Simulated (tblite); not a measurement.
# Frequency calculation, with input and output: C₃H₁₂SSi₂

- system: C₃H₁₂SSi₂, SMILES [SiH3]C([SiH3])CCS
- method: GFN2-xTB harmonic vibrations, gas phase (tblite 0.8.0)

It belongs to a series of runs on one base structure; here: H on C replaced by SH.

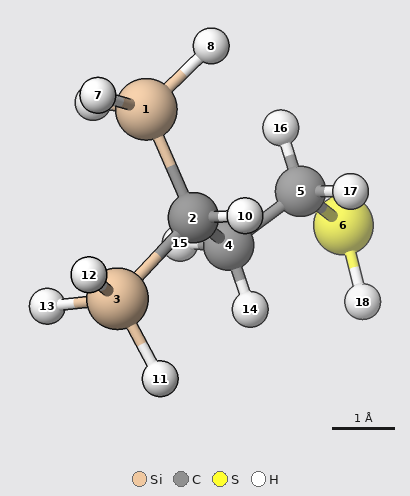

Figure 1. The structure as given in the input (ball-and-stick view, seen at a tilt; atoms are numbered from 1 in the order of the input). Bond lengths as drawn: C–C 1.52 to 1.53 Å, C–H 1.09 to 1.10 Å, C–S 1.83 Å, C–Si 1.91 Å, H–S 1.33 Å and H–Si 1.46 to 1.47 Å.

### Input
```
{"job": {"kind": "ir", "xc": "GFN2-xTB", "basis": "xTB"}, "charge": 0, "multiplicity": 1}
Si    -0.580734     1.981134    -0.414451
C     -0.643875     0.106122    -0.061843
Si    -2.232640    -0.709930    -0.736738
C      0.587406    -0.639389    -0.582807
C      1.865715    -0.200931     0.110694
S      3.330990    -1.108501    -0.495008
H     -1.899422     2.564758    -0.172352
H      0.382166     2.646305     0.469785
H     -0.185853     2.191491    -1.807492
H     -0.666463    -0.017990     1.027288
H     -2.234435    -2.125652    -0.352544
H     -3.400709    -0.050990    -0.154805
H     -2.261433    -0.609891    -2.196016
H      0.461888    -1.716978    -0.427113
H      0.692955    -0.478205    -1.658340
H      2.087264     0.845154    -0.095397
H      1.803762    -0.345302     1.190460
H      2.884660    -2.324886    -0.184497
```

The first line tells a small driver script what to run in tblite; the rest is the geometry in Å.

Run on 1 CPU thread, shared host.

Run as:
```bash
OMP_NUM_THREADS=1 python <driver script> task.json out
```

### The program's output
```
mode    cm-1     km/mol
  1      62.9      2.62
  2      70.9      1.58
  3     109.5      0.88
  4     116.1      0.37
  5     130.9      0.89
  6     176.2      0.40
  7     208.8     38.11
  8     259.8      2.02
  9     298.4      0.26
 10     334.1      2.29
 11     511.0     16.16
 12     518.4     23.45
 13     520.7     17.01
 14     572.3    117.54
 15     669.8     61.05
 16     730.2      8.10
 17     756.3     27.78
 18     766.2     11.57
 19     779.6    362.84
 20     783.1    496.74
 21     790.7    140.47
 22     800.4    262.61
 23     820.2    299.43
 24     834.9     64.93
 25     854.3     32.08
 26    1001.7     23.07
 27    1050.2     12.98
 28    1089.6     13.05
 29    1107.5     29.85
 30    1118.6     24.56
 31    1228.9      1.59
 32    1256.4     16.85
 33    1292.6      1.30
 34    1341.9      0.17
 35    1451.4      0.24
 36    1500.2      0.26
 37    2230.9    364.97
 38    2237.0    250.38
 39    2261.6     19.31
 40    2268.0     10.75
 41    2272.1    451.69
 42    2282.4    717.11
 43    2426.6    129.08
 44    2903.2     43.03
 45    2923.3     43.51
 46    2965.1      1.55
 47    2975.7     46.66
 48    3012.0     16.61
```

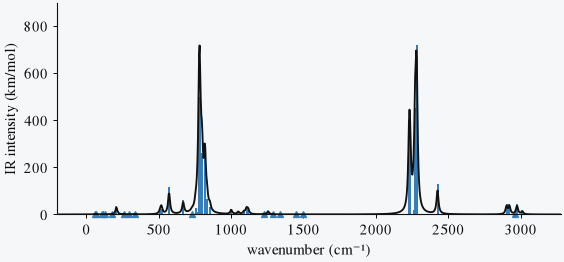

Figure 2. Harmonic infrared spectrum, unscaled: sticks (degenerate modes added up, dark ones marked on the axis) with a Lorentzian envelope of 16 cm⁻¹ full width, scaled to the tallest stick. 48 modes from 63 to 3012 cm⁻¹, none imaginary. The strongest line is at 2282 cm⁻¹ (717 km/mol).

### Summary

- outcome: converged
- total energy: −523.3698 eV
- zero-point energy: 81.0180 kcal/mol
- wall time: 2.5 s
- peak memory: 0.18 GiB

Hardware used: one thread of Intel Xeon at 2.5 GHz. The machine was shared with other jobs.
